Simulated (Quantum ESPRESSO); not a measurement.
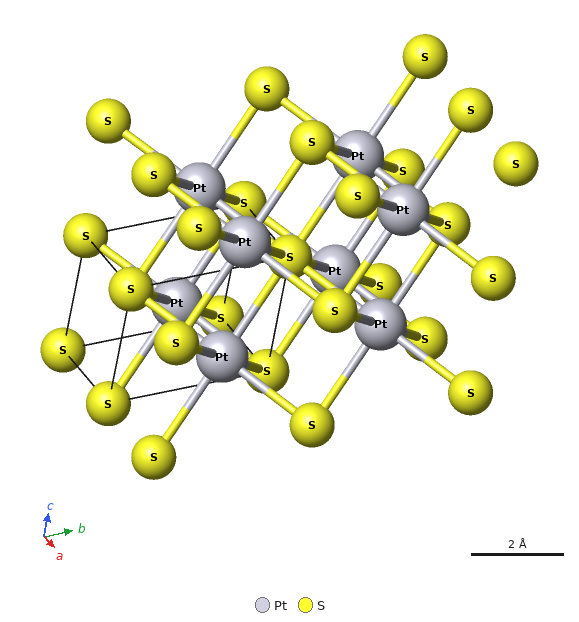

Figure 1. The structure (ball-and-stick view of the cell of the calculation, repeated 2 × 2 × 2, seen slightly off an axis). An atom can appear more than once, as a periodic image.

**Single-point calculation of PtS (part 1 of 2)**

System: PtS (2 atoms in the cell).
Method: Kohn-Sham DFT of a periodic cell, r2SCAN, PseudoDojo 0.4.1 SR PBE standard, no spin polarisation (Quantum ESPRESSO 7.5).

The structure was built on a prototype by a generator; it need not be a known phase.

### Log
```
This program is part of the open-source Quantum ESPRESSO suite
     for quantum simulation of materials; please cite
         "P. Giannozzi et al., J. Phys.:Condens. Matter 21 395502 (2009);
         "P. Giannozzi et al., J. Phys.:Condens. Matter 29 465901 (2017);
         "P. Giannozzi et al., J. Chem. Phys. 152 154105 (2020);
          URL
     in publications or presentations arising from this work. More details at

     IMPORTANT: XC functional enforced from input :
     Exchange-correlation= R2SCAN
                           (   0   0   0   0   0 497 498)
     Any further DFT definition will be discarded
     Please, verify this is what you really want

     Message from routine setup :
     BEWARE: nonlinear core correction is not consistent with meta-GGA

     G-vector sticks info
     --------------------
     sticks:   dense  smooth     PW     G-vecs:    dense   smooth      PW
     Sum        1165    1165    349                26565    26565    4285

     Using Slab Decomposition

     bravais-lattice index     =            0
     lattice parameter (alat)  =       7.1290  a.u.
     unit-cell volume          =     256.1913 (a.u.)^3
     number of atoms/cell      =            2
     number of atomic types    =            2
     number of electrons       =        24.00
     number of Kohn-Sham states=           19
     kinetic-energy cutoff     =      84.0000  Ry
     charge density cutoff     =     336.0000  Ry
     scf convergence threshold =      1.0E-08
     mixing beta               =       0.5000
     number of iterations used =            8  plain     mixing
     Exchange-correlation= R2SCAN
                           (   0   0   0   0   0 497 498)

     celldm(1)=   7.128965  celldm(2)=   0.000000  celldm(3)=   0.000000
     celldm(4)=   0.000000  celldm(5)=   0.000000  celldm(6)=   0.000000

     crystal axes: (cart. coord. in units of alat)
               a(1) = (   0.000000   0.707107   0.707107 )
               a(2) = (   0.707107   0.000000   0.707107 )
               a(3) = (   0.707107   0.707107   0.000000 )

     reciprocal axes: (cart. coord. in units 2 pi/alat)
               b(1) = ( -0.707107  0.707107  0.707107 )
               b(2) = (  0.707107 -0.707107  0.707107 )
               b(3) = (  0.707107  0.707107 -0.707107 )

     PseudoPot. # 1 for Pt read from file:
     Pt.upf
     Pseudo is Norm-conserving + core correction, Zval = 18.0
     Generated using ONCVPSP code by D. R. Hamann
     Using radial grid of 1374 points,  8 beta functions with:
                l(1) =   0
                l(2) =   0
                l(3) =   1
                l(4) =   1
                l(5) =   2
                l(6) =   2
                l(7) =   3
                l(8) =   3

     PseudoPot. # 2 for S  read from file:
     S.upf
     Pseudo is Norm-conserving + core correction, Zval =  6.0
     Generated using ONCVPSP code by D. R. Hamann
     Using radial grid of 1146 points,  6 beta functions with:
                l(1) =   0
                l(2) =   0
                l(3) =   1
                l(4) =   1
                l(5) =   2
                l(6) =   2

     atomic species   valence    mass     pseudopotential
     Pt               18.00   195.08400     Pt( 1.00)
     S                 6.00    32.06000     S ( 1.00)

     No symmetry found

   Cartesian axes

     site n.     atom                  positions (alat units)
         1        Pt     tau(   1) = (   0.7090223   0.7034942   0.7067023  )
         2        S      tau(   2) = (  -0.0026700  -0.0022832  -0.0009977  )

     number of k points=    36  Marzari-Vanderbilt smearing, width (Ry)=  0.0073
                       cart. coord. in units 2pi/alat
        k(    1) = (   0.0000000   0.0000000   0.0000000), wk =   0.0312500
        k(    2) = (   0.1767767   0.1767767  -0.1767767), wk =   0.0625000
        k(    3) = (  -0.3535534  -0.3535534   0.3535534), wk =   0.0312500
        k(    4) = (   0.1767767  -0.1767767   0.1767767), wk =   0.0625000
        k(    5) = (   0.3535534   0.0000000   0.0000000), wk =   0.0625000
        k(    6) = (  -0.1767767  -0.5303301   0.5303301), wk =   0.0625000
        k(    7) = (   0.0000000  -0.3535534   0.3535534), wk =   0.0625000
        k(    8) = (  -0.3535534   0.3535534  -0.3535534), wk =   0.0312500
        k(    9) = (  -0.1767767   0.5303301  -0.5303301), wk =   0.0625000
        k(   10) = (  -0.7071068   0.0000000   0.0000000), wk =   0.0312500
        k(   11) = (  -0.1767767   0.1767767   0.1767767), wk =   0.0625000
        k(   12) = (   0.0000000   0.3535534   0.0000000), wk =   0.0625000
        k(   13) = (  -0.5303301  -0.1767767   0.5303301), wk =   0.0625000
        k(   14) = (  -0.3535534   0.0000000   0.3535534), wk =   0.0625000
        k(   15) = (   0.0000000   0.0000000   0.3535534), wk =   0.0625000
        k(   16) = (   0.1767767   0.1767767   0.1767767), wk =   0.0625000
        k(   17) = (  -0.3535534  -0.3535534   0.7071068), wk =   0.0625000
        k(   18) = (  -0.1767767  -0.1767767   0.5303301), wk =   0.0625000
        k(   19) = (  -0.5303301   0.5303301  -0.1767767), wk =   0.0625000
        k(   20) = (  -0.3535534   0.7071068  -0.3535534), wk =   0.0625000
        k(   21) = (  -0.8838835   0.1767767   0.1767767), wk =   0.0625000
        k(   22) = (  -0.7071068   0.3535534   0.0000000), wk =   0.0625000
        k(   23) = (  -0.3535534   0.3535534   0.0000000), wk =   0.0625000
        k(   24) = (  -0.1767767   0.5303301  -0.1767767), wk =   0.0625000
        k(   25) = (  -0.7071068   0.0000000   0.3535534), wk =   0.0625000
        k(   26) = (  -0.5303301   0.1767767   0.1767767), wk =   0.0625000
        k(   27) = (   0.3535534  -0.3535534  -0.3535534), wk =   0.0312500
        k(   28) = (   0.5303301  -0.1767767  -0.5303301), wk =   0.0625000
        k(   29) = (   0.0000000  -0.7071068   0.0000000), wk =   0.0312500
        k(   30) = (   0.5303301  -0.5303301  -0.1767767), wk =   0.0625000
        k(   31) = (   0.7071068  -0.3535534  -0.3535534), wk =   0.0625000
        k(   32) = (   0.1767767  -0.8838835   0.1767767), wk =   0.0625000
        k(   33) = (   0.3535534  -0.7071068   0.0000000), wk =   0.0625000
        k(   34) = (   0.0000000   0.0000000  -0.7071068), wk =   0.0312500
        k(   35) = (   0.1767767   0.1767767  -0.8838835), wk =   0.0625000
        k(   36) = (  -0.3535534  -0.3535534  -0.3535534), wk =   0.0312500

     Dense  grid:    26565 G-vectors     FFT dimensions: (  45,  45,  45)

     WARNING: libxc functional with ID  497 depends
      on external parameters: check the user_guide of
      QE if you need to modify them or to check their
      default values.

     WARNING: libxc functional with ID  498 depends
      on external parameters: check the user_guide of
      QE if you need to modify them or to check their
      default values.

     Initial potential from superposition of free atoms

     starting charge      23.9998, renormalised to      24.0000
     Starting wfcs are   14 randomized atomic wfcs +    5 random wfcs

     Self-consistent Calculation

     iteration #  1     ecut=    84.00 Ry     beta= 0.50
     Davidson diagonalization with overlap
     ethr =  1.00E-02,  avg # of iterations =  6.5

     total energy              =    -257.97967009 Ry
     estimated scf accuracy    <      28.98047467 Ry

     iteration #  2     ecut=    84.00 Ry     beta= 0.50
     Davidson diagonalization with overlap
     ethr =  1.00E-02,  avg # of iterations =  1.8

     total energy              =    -257.99839645 Ry
     estimated scf accuracy    <       5.60003071 Ry

     iteration #  3     ecut=    84.00 Ry     beta= 0.50
     Davidson diagonalization with overlap
     ethr =  1.00E-02,  avg # of iterations =  1.8

     total energy              =    -258.05276941 Ry
     estimated scf accuracy    <       3.44687094 Ry

     iteration #  4     ecut=    84.00 Ry     beta= 0.50
     Davidson diagonalization with overlap
     ethr =  1.00E-02,  avg # of iterations =  1.0

     total energy              =    -258.20959106 Ry
     estimated scf accuracy    <       0.00596846 Ry

     iteration #  5     ecut=    84.00 Ry     beta= 0.50
     Davidson diagonalization with overlap
     ethr =  2.49E-05,  avg # of iterations =  3.2

     total energy              =    -258.21126667 Ry
     estimated scf accuracy    <       0.00393502 Ry

     iteration #  6     ecut=    84.00 Ry     beta= 0.50
     Davidson diagonalization with overlap
     ethr =  1.64E-05,  avg # of iterations =  1.0

     total energy              =    -258.21064136 Ry
     estimated scf accuracy    <       0.00106330 Ry

     iteration #  7     ecut=    84.00 Ry     beta= 0.50
     Davidson diagonalization with overlap
     ethr =  4.43E-06,  avg # of iterations =  1.6

     total energy              =    -258.21064902 Ry
     estimated scf accuracy    <       0.00000777 Ry

     iteration #  8     ecut=    84.00 Ry     beta= 0.50
     Davidson diagonalization with overlap
     ethr =  3.24E-08,  avg # of iterations =  3.3

     total energy              =    -258.21105136 Ry
     estimated scf accuracy    <       0.00000630 Ry

     iteration #  9     ecut=    84.00 Ry     beta= 0.50
     Davidson diagonalization with overlap
     ethr =  2.63E-08,  avg # of iterations =  2.0

     total energy              =    -258.21101525 Ry
     estimated scf accuracy    <       0.00000165 Ry

     iteration # 10     ecut=    84.00 Ry     beta= 0.50
     Davidson diagonalization with overlap
     ethr =  6.87E-09,  avg # of iterations =  1.0

     total energy              =    -258.21102471 Ry
     estimated scf accuracy    <       0.00000002 Ry

     iteration # 11     ecut=    84.00 Ry     beta= 0.50
     Davidson diagonalization with overlap
     ethr =  6.31E-11,  avg # of iterations =  2.2

     End of self-consistent calculation

          k = 0.0000 0.0000 0.0000 (  3383 PWs)   bands (ev):

   -83.7143 -38.9850 -38.9844 -38.9844  -2.2491   9.6265   9.6269   9.6310
     9.6863   9.6964  10.7651  10.7655  10.7711  14.1376  23.7991  24.0516
    24.0522  24.0789  27.0633

          k = 0.1768 0.1768-0.1768 (  3353 PWs)   bands (ev):

   -83.7141 -38.9920 -38.9859 -38.9854  -1.6340   7.2927   8.0424   8.0438
    10.0802  10.0806  10.6068  13.1772  13.1784  16.8996  20.3517  21.7587
    21.7601  25.1498  25.1555

          k =-0.3536-0.3536 0.3536 (  3316 PWs)   bands (ev):

   -83.7139 -38.9993 -38.9869 -38.9865  -0.8162   5.3592   7.2996   7.3000
    10.5973  10.5975  11.0636  15.0712  15.0753  16.5673  19.2932  19.2944
    20.7508  25.3308  25.3311

          k = 0.1768-0.1768 0.1768 (  3353 PWs)   bands (ev):

   -83.7141 -38.9920 -38.9858 -38.9854  -1.6340   7.2937   8.0416   8.0423
    10.0804  10.0807  10.6080  13.1773  13.1782  16.8999  20.3511  21.7588
    21.7601  25.1524  25.1557

          k = 0.3536 0.0000 0.0000 (  3359 PWs)   bands (ev):

   -83.7141 -38.9918 -38.9872 -38.9872  -1.5488   6.8212   9.1324   9.1343
     9.2209   9.9240  11.4562  11.4565  12.0412  16.9741  20.4534  21.9214
    22.8430  22.8431  28.2239

          k =-0.1768-0.5303 0.5303 (  3323 PWs)   bands (ev):

   -83.7138 -38.9969 -38.9905 -38.9883  -0.9437   6.4290   7.5504   7.9269
    10.0016  10.7033  10.9799  12.7224  12.9559  15.8598  19.7820  21.8907
    22.2701  25.9459  26.3992

          k = 0.0000-0.3536 0.3536 (  3318 PWs)   bands (ev):

   -83.7139 -38.9949 -38.9912 -38.9865  -1.0340   6.1633   7.4439   7.9276
    10.3042  10.6242  11.1807  11.5881  14.8597  18.0257  19.1844  20.5278
    20.6470  24.2762  26.8663

          k =-0.3536 0.3536-0.3536 (  3316 PWs)   bands (ev):

   -83.7139 -38.9993 -38.9869 -38.9865  -0.8163   5.3595   7.2987   7.2997
    10.5974  10.5975  11.0640  15.0747  15.0761  16.5645  19.2926  19.2935
    20.7510  25.3304  25.3316
```

Run time: the r2SCAN single point behind this (2 atoms in its input) needed 2.5 min of wall time on one thread of Arm Neoverse V2. Launch command: `OMP_NUM_THREADS=1 pw.x -in pw.in > pw.out`. The host was shared with other jobs, which can slow a run.
